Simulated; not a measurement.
# Zone-centre vibrations of KF

KF (space group P6₃/mmc, No. 194); a = 4.486 Å and c = 5.275 Å. The modes were computed with r²SCAN by linear response (a plane-wave cutoff of 500 eV and 6 × 6 × 4 k-points), at the computed lattice constants. Each line is drawn with a width of 10 cm⁻¹, chosen for the plot; the lines are those of transverse modes, and the longitudinal ones of polar modes lie higher.

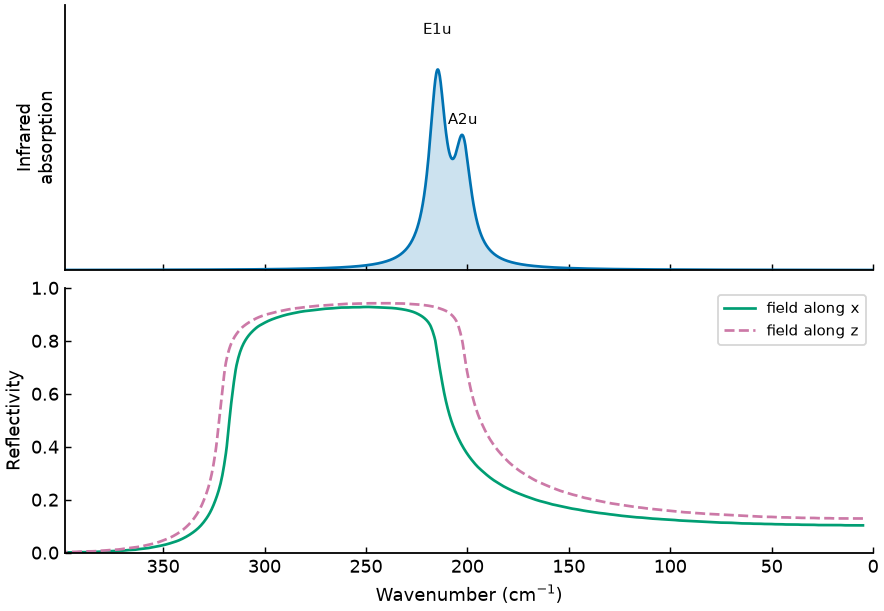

The primitive cell has four atoms, so there are 9 optical modes at the zone centre; they fall on six frequencies. In the infrared spectrum the E1u mode at 214.7 cm⁻¹ is the strongest. With the field along x more than 80 % of the light is reflected from about 215 to 310 cm⁻¹: the reststrahlen band. The reflectivity treats each mode as an oscillator whose damping is assumed to be 2 % of its frequency.

| frequency (cm⁻¹) | modes | infrared (strongest = 100) |
| --- | --- | --- |
| 87.3 | 2 | 0 |
| 153.4 | 1 | 0 |
| 202.2 | 1 | 59 |
| 212.8 | 2 | 0 |
| 214.7 | 2 | 100 |
| 217.7 | 1 | 0 |

This is a hypothetical crystal: its structure was drawn up for calculations, not measured.

Measured cost: 1.7 min on 4 threads of Arm Neoverse V1, shared host (DFPT phonons, r2SCAN, KF, 4 atoms, k-mesh 6×6×4, cutoff 500 eV).
